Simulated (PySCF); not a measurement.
**C₆H₁₁Al (SMILES CCC#[C][AlH][CH2]C): density, localisation and related maps**

```yaml
atoms:
  - { symbol: C, position_ang: [-4.0446, 0.3861, 0.0577] }
  - { symbol: C, position_ang: [-3.1511, -0.8022, 0.4189] }
  - { symbol: C, position_ang: [-1.7482, -0.4320, 0.3926] }
  - { symbol: C, position_ang: [-0.5760, -0.1069, 0.3632] }
  - { symbol: Al, position_ang: [1.2693, 0.4830, 0.3200] }
  - { symbol: C, position_ang: [2.9012, -0.5577, -0.2147] }
  - { symbol: C, position_ang: [4.1186, 0.3723, -0.0494] }
  - { symbol: H, position_ang: [-5.0916, 0.0907, 0.0821] }
  - { symbol: H, position_ang: [-3.8945, 1.2001, 0.7636] }
  - { symbol: H, position_ang: [-3.8076, 0.7504, -0.9398] }
  - { symbol: H, position_ang: [-3.4032, -1.1663, 1.4203] }
  - { symbol: H, position_ang: [-3.3149, -1.6205, -0.2899] }
  - { symbol: H, position_ang: [1.5528, 1.9473, 0.7468] }
  - { symbol: H, position_ang: [2.8654, -0.9183, -1.2534] }
  - { symbol: H, position_ang: [3.0572, -1.4644, 0.3886] }
  - { symbol: H, position_ang: [5.0464, -0.1202, -0.3416] }
  - { symbol: H, position_ang: [3.9990, 1.2697, -0.6597] }
  - { symbol: H, position_ang: [4.2131, 0.6952, 0.9888] }
```

Geometry: GFN2-xTB.

Theory: PySCF 2.14.0, wB97X-D/def2-SVPD, SCF density, gas phase.

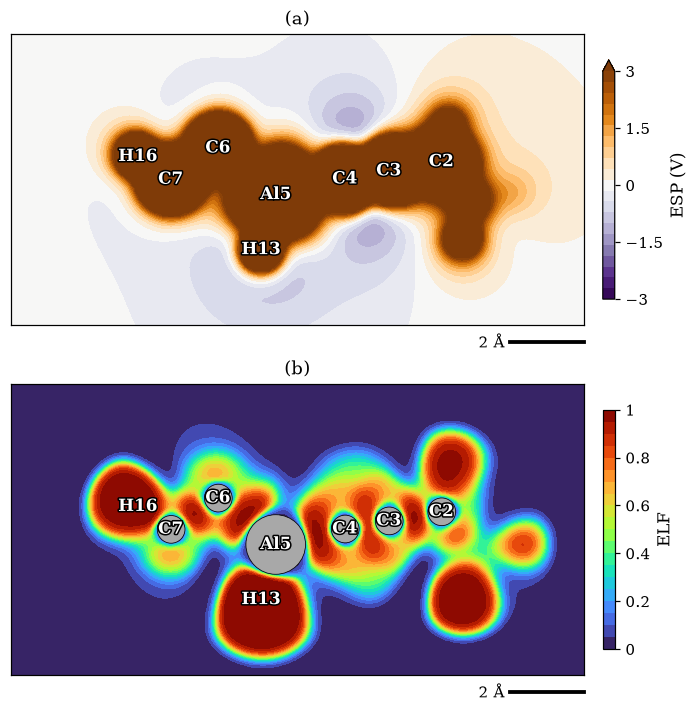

Figure 1. (a) electrostatic potential; (b) ELF on the plane of atoms C6, Al5 and H13. Grey discs cover the atomic cores in the ELF map.

### Read the bonding off the picture.

- The section cuts through C, Al and H sites.
- C–C (1.22 Å): the ELF peaks at about 0.90 between the atoms; a short, multiple covalent bond.
- C–Al (1.94 Å): the ELF peaks at about 0.95 between the atoms; a shared but strongly polarised pair.
- C–H (1.09 Å): the ELF climbs to about 1 towards the hydrogen, as it does in any bond to H (a covalent bond by its length).
- C–Al (2.01 Å): the ELF peaks at about 0.95 between the atoms, as expected for a shared but strongly polarised pair.
- Al–H (1.55 Å): the ELF climbs to about 1 towards the hydrogen.
- In this plane, outside the dense part of the molecule, the potential is most negative (−1.2 V) near C4.

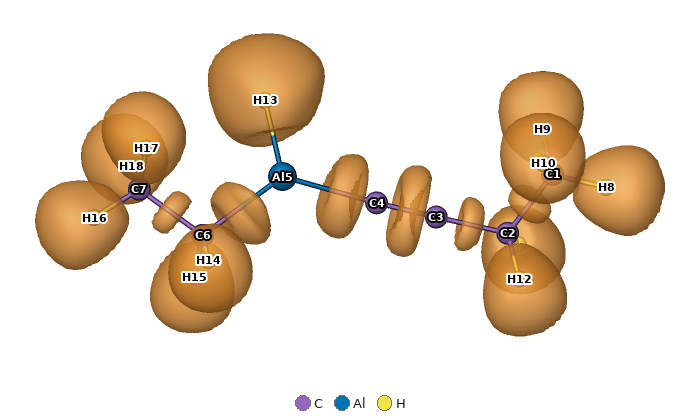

Figure 2. Isosurface of the electron localisation function at 0.8 (orange), seen across its widest extent. Only the valence region is drawn (cores and ρ < 0.01 e/Å³ removed).

### Describe the localisation domains.

The surface consists of one region between bonded Al–C atoms (shared pairs), four regions between bonded C–C atoms (shared pairs), eleven regions around hydrogen nuclei and one lobe of the valence shell of C pointing towards Al (polar bonds).

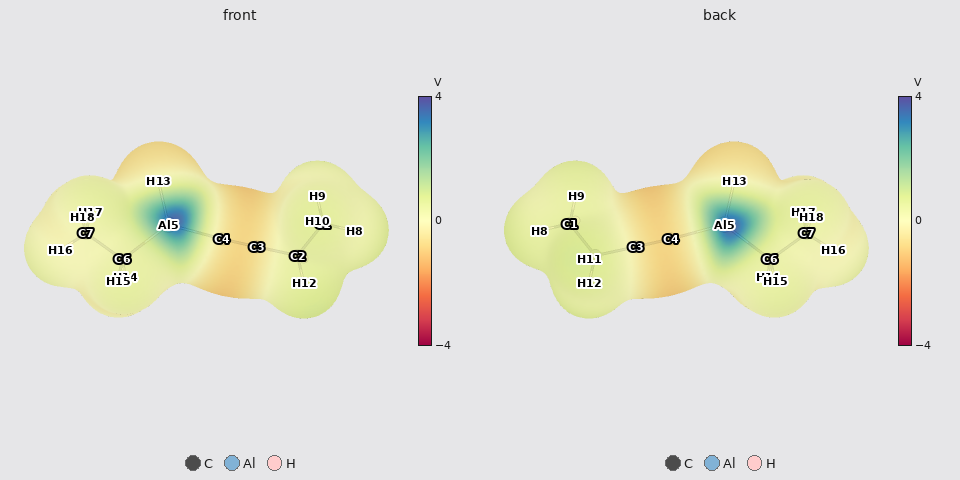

Figure 3. The electrostatic potential painted on the density surface at 0.002 e/bohr³, seen from the front and from behind; the colour scale runs from red (negative) to blue (positive).

### Where is the surface potential most negative and most positive?

The most negative region (about −1.0 V) lies over C3 and C4, the most positive (about +3.4 V) over Al5.

### How polar is the molecule by this calculation?

Its dipole moment is 1.38 D.

Run time: the TDDFT wB97X-D/def2-SVPD run behind this (18 atoms in its input) needed 2.4 min (wall time) on one thread of Intel Xeon at 2.5 GHz, with a peak memory of 1 GiB. The host was shared, so the time is rough.
